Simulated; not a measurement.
System: Ge2SbO.

```cif
data_structure
_symmetry_space_group_name_H-M 'P 1'
_symmetry_Int_Tables_number 1
_cell_length_a 3.0618
_cell_length_b 3.0618
_cell_length_c 18.7076
_cell_angle_alpha 90.000
_cell_angle_beta 90.000
_cell_angle_gamma 120.000
_cell_volume 151.88
loop_
_atom_site_label
_atom_site_type_symbol
_atom_site_fract_x
_atom_site_fract_y
_atom_site_fract_z
_atom_site_occupancy
Ge1 Ge 0.33333 0.66667 0.08265 1
Ge2 Ge 0.66667 0.33333 0.58265 1
Ge3 Ge 0.33333 0.66667 0.41735 1
Ge4 Ge 0.66667 0.33333 0.91735 1
Sb1 Sb 0.33333 0.66667 0.25000 1
Sb2 Sb 0.66667 0.33333 0.75000 1
O1 O 0.00000 0.00000 0.00000 1
O2 O 0.00000 0.00000 0.50000 1
```

Space group P6₃/mmc; a structure generated by program, which may or may not match a known phase.

Computed with DFT PBE, scalar-relativistic, plane waves, PAW.

**What can the converged valence pseudo-density and electron localisation function tell about the bonding?**

Ge–O (2.35 Å): ρ is about 0.32 e/Å³ halfway; the ELF is about 0.25 at the midpoint; no localised pair shows between them.
Ge–Sb (3.13 Å): ρ is about 0.2 e/Å³ halfway; the ELF is about 0.45 at the midpoint.
Bader's partition of the density gives Ge +0.59, Sb −0.04 and O −1.13 e.

**Does the calculation give a band gap?**

It is metallic or semimetallic at this level of theory: no gap opens.

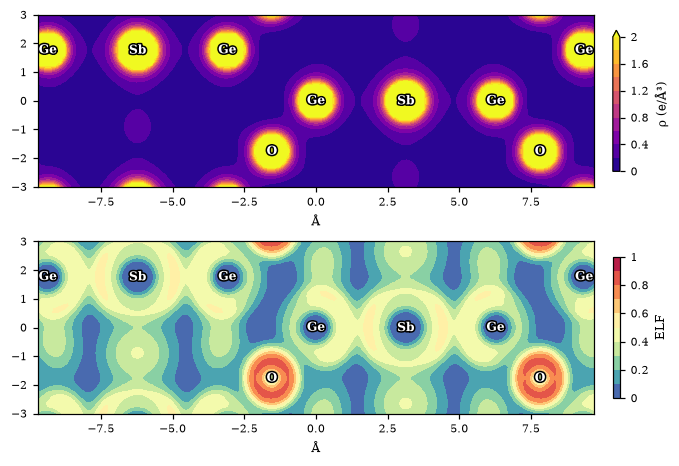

Computed valence pseudo-density and electron localisation function on the (110) plane of the conventional cell, in this order. 

In a PAW calculation such maps are meaningful between the atoms, not at the nuclei.

Time and hardware: the PBE single point behind this (8 atoms in its input) needed 2.3 min on one thread of Intel Xeon Platinum 8259CL (Skylake/Cascade Lake), with a peak memory of 1 GiB. Launch command: `dft run input.yaml --threads 1 --pin off --max-ram 2560MiB --backend cpu --events-out ev --progress --plain --runs-dir out`. The host was shared, and the program was a development build.
